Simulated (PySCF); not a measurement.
## CH9OPSi2: a changed input and its effect

System: CH9OPSi2.
Method of run 1: GIAO PBE0/pcSseg-1 NMR shielding, non-relativistic, gas phase (PySCF 2.14.0).

The geometry comes from this level: GFN2-xTB. Text and figures count atoms from 1; the logs count them from 0 in places.

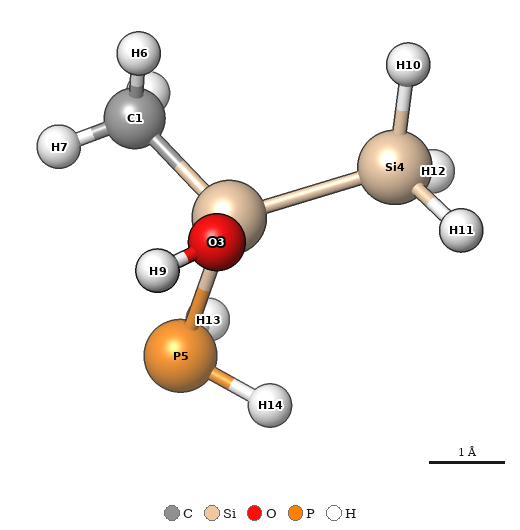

**Figure 1.** The structure (ball-and-stick view, seen at a tilt; atoms are numbered from 1 in the order of the input).

Input file, run 1:
```
{"job": {"kind": "nmr", "xc": "PBE0", "basis": "pcSseg-1"}, "charge": 0, "multiplicity": 1}
C     -1.646247     0.044490    -0.948311
Si    -0.210394    -0.138868     0.305855
O     -0.751985     0.155568     1.824206
Si     1.476535     1.447615     0.099009
P      0.318004    -2.344283     0.211166
H     -2.150194     0.999066    -0.826197
H     -2.388394    -0.741344    -0.822836
H     -1.287648    -0.010046    -1.971788
H     -1.409676    -0.392082     2.247769
H      0.943743     2.783084    -0.185587
H      2.306870     1.556982     1.301282
H      2.387623     1.114385    -1.004094
H      0.854229    -2.279530    -1.059475
H      1.556856    -2.195511     0.806835
```

The first line tells a small driver script what to run in PySCF; the rest is the geometry in Å.

Launched with:
```bash
OMP_NUM_THREADS=1 python <driver script> task.json out
```

Hardware: 1 CPU thread, shared host.

Output (run 1):
```
coarse grid: 12624 points
cycle   1  E = -1038.4300297313  dE =  1.861e-01  |g| = 7.494e-01  |ddm| = 3.263e+00
cycle   2  E = -1038.2957661380  dE =  1.343e-01  |g| = 1.127e+00  |ddm| = 1.792e+00
cycle   3  E = -1038.5338995756  dE = -2.381e-01  |g| = 1.055e-01  |ddm| = 1.306e+00
cycle   4  E = -1038.5361341087  dE = -2.235e-03  |g| = 3.956e-02  |ddm| = 1.353e-01
cycle   5  E = -1038.5365162421  dE = -3.821e-04  |g| = 6.252e-03  |ddm| = 3.993e-02
cycle   6  E = -1038.5365267862  dE = -1.054e-05  |g| = 1.920e-03  |ddm| = 1.112e-02
cycle   7  E = -1038.5365275889  dE = -8.026e-07  |g| = 3.378e-04  |ddm| = 3.174e-03
final grid: 106544 points
cycle   8  E = -1038.5742202508  dE = -1.791e-05  |g| = 6.651e-03  |ddm| = 1.974e-02
cycle   9  E = -1038.5742114942  dE =  8.757e-06  |g| = 9.315e-03  |ddm| = 1.315e-02
cycle  10  E = -1038.5742293598  dE = -1.787e-05  |g| = 7.658e-04  |ddm| = 8.160e-03
cycle  11  E = -1038.5742294674  dE = -1.076e-07  |g| = 1.823e-04  |ddm| = 8.548e-04
cycle  12  E = -1038.5742294751  dE = -7.774e-09  |g| = 3.728e-05  |ddm| = 2.443e-04
cycle  13  E = -1038.5742294755  dE = -3.688e-10  |g| = 9.022e-06  |ddm| = 6.351e-05
converged SCF energy = -1038.5742294755

GIAO shielding tensors (ppm)
atom      isotropic    diamagn.    paramagn.     s11        s22        s33       span
  0 C      178.346     256.052     -77.706    166.504    176.282    192.253     25.749
  1 Si     327.050     879.019    -551.969    296.234    300.746    384.169     87.935
  2 O      296.602     388.176     -91.574    261.624    305.017    323.165     61.541
  3 Si     461.705     880.647    -418.943    446.697    457.873    480.544     33.846
  4 P      593.268     968.710    -375.442    530.948    618.625    630.233     99.285
  5 H       31.043      31.169      -0.126     26.800     28.428     37.901     11.101
  6 H       31.077      31.103      -0.026     26.857     29.568     36.805      9.948
  7 H       31.695      32.077      -0.382     28.216     29.071     37.798      9.582
  8 H       30.704      31.588      -0.884     22.832     25.726     43.556     20.724
  9 H       28.166      29.483      -1.317     24.699     26.124     33.674      8.976
 10 H       28.120      29.320      -1.200     24.885     25.991     33.484      8.598
 11 H       28.463      29.721      -1.259     25.176     26.696     33.516      8.340
 12 H       30.916      31.845      -0.929     26.162     27.961     38.626     12.464
 13 H       30.391      31.374      -0.983     25.320     27.641     38.212     12.892
```

For run 2 the input was changed thus:
```diff
-"basis": "pcSseg-1"
+"basis": "aug-cc-pVDZ"
+"pop": false
+"scf": {"damp": 0.3
+"aux": "def2-qzvpp-jkfit"}
```

How does run 2 compare with run 1?

The total energy of run 2 is 39.1 kcal/mol lower, which measures the change of settings and not a stability. The LUMO goes from −0.18 to −0.43 eV. The dipole moment goes from 0.96 to 1.02 D. Of all shieldings, the largest change is that of Si2, by +61.3 ppm. Diffuse functions give room to the loosely bound empty orbitals, which lowers the LUMO. The SCF takes 14 iterations against 13. The basis functions go from 151 to 208.

Output (run 2):
```
damping 0.30 in the first 6 cycles
final grid: 106544 points
cycle   1  E = -1038.5313932603  dE =  2.308e-01  |g| = 7.206e-01  |ddm| = 8.157e+00
cycle   2  E = -1038.5745869601  dE = -4.319e-02  |g| = 5.635e-01  |ddm| = 1.879e+00
cycle   3  E = -1038.5967874824  dE = -2.220e-02  |g| = 4.588e-01  |ddm| = 1.397e+00
cycle   4  E = -1038.6080485300  dE = -1.126e-02  |g| = 3.854e-01  |ddm| = 1.150e+00
cycle   5  E = -1038.6166983990  dE = -8.650e-03  |g| = 3.241e-01  |ddm| = 9.539e-01
cycle   6  E = -1038.5773633871  dE =  3.934e-02  |g| = 5.518e-01  |ddm| = 1.181e+00
cycle   7  E = -1038.4988758882  dE =  7.849e-02  |g| = 8.566e-01  |ddm| = 1.910e+00
cycle   8  E = -1038.6363552476  dE = -1.375e-01  |g| = 2.382e-02  |ddm| = 1.156e+00
cycle   9  E = -1038.6364438966  dE = -8.865e-05  |g| = 1.144e-02  |ddm| = 7.180e-02
cycle  10  E = -1038.6364814172  dE = -3.752e-05  |g| = 1.279e-03  |ddm| = 2.558e-02
cycle  11  E = -1038.6364818722  dE = -4.550e-07  |g| = 2.931e-04  |ddm| = 2.890e-03
cycle  12  E = -1038.6364818920  dE = -1.984e-08  |g| = 9.607e-05  |ddm| = 9.470e-04
cycle  13  E = -1038.6364818953  dE = -3.248e-09  |g| = 2.448e-05  |ddm| = 2.735e-04
cycle  14  E = -1038.6364818955  dE = -1.737e-10  |g| = 5.265e-06  |ddm| = 7.381e-05
converged SCF energy = -1038.6364818955

GIAO shielding tensors (ppm)
atom      isotropic    diamagn.    paramagn.     s11        s22        s33       span
  0 C      188.923     179.983       8.940    178.215    186.129    202.424     24.209
  1 Si     388.330     867.275    -478.945    359.898    362.210    442.883     82.985
  2 O      301.367     395.510     -94.143    270.276    306.629    327.197     56.921
  3 Si     516.031     894.921    -378.890    500.609    509.965    537.519     36.910
  4 P      638.219     966.841    -328.622    583.375    663.116    668.167     84.792
  5 H       31.120      29.446       1.673     27.149     28.639     37.571     10.423
  6 H       31.129      30.494       0.635     27.196     29.722     36.470      9.273
  7 H       31.596      27.127       4.468     28.252     29.012     37.523      9.270
  8 H       31.254      38.916      -7.662     23.337     26.613     43.813     20.477
  9 H       28.127      29.618      -1.491     24.665     26.109     33.607      8.943
 10 H       28.184      29.336      -1.152     25.082     26.029     33.441      8.360
 11 H       28.426      30.092      -1.666     25.191     26.569     33.517      8.326
 12 H       30.984      28.648       2.336     26.233     28.230     38.488     12.255
 13 H       30.575      29.490       1.085     25.651     28.131     37.943     12.292
```

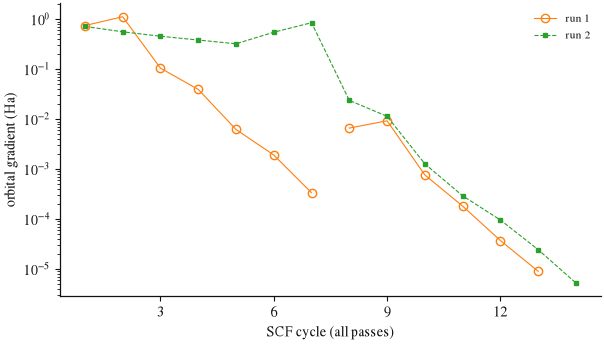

**Figure 2.** Convergence of the two runs: orbital gradient against the SCF cycle. A break in a curve parts two SCF passes (coarse and final grid). Run 1 takes 13 cycles in all, and run 2 takes 14.

The two runs side by side:

| quantity | run 1 | run 2 |
| --- | --- | --- |
| outcome | converged | converged |
| total energy (hartree) | −1038.574229 | −1038.636482 |
| HOMO (eV) | −7.24 | −7.20 |
| LUMO (eV) | −0.18 | −0.43 |
| dipole moment (D) | 0.96 | 1.02 |
| shielding of C1 (ppm) | 178.3 | 188.9 |
| shielding of Si2 (ppm) | 327.0 | 388.3 |
| shielding of O3 (ppm) | 296.6 | 301.4 |
| shielding of Si4 (ppm) | 461.7 | 516.0 |
| shielding of P5 (ppm) | 593.3 | 638.2 |
| shielding of H9 (ppm) | 30.7 | 31.3 |
| shielding of H14 (ppm) | 30.4 | 30.6 |
| SCF iterations | 13 | 14 |
| basis functions | 151 | 208 |
| wall time (shared host) | 16 s | 26 s |

Hardware used for the timed runs behind this: one thread of Intel Xeon 6975P-C. The machines were shared with other jobs.
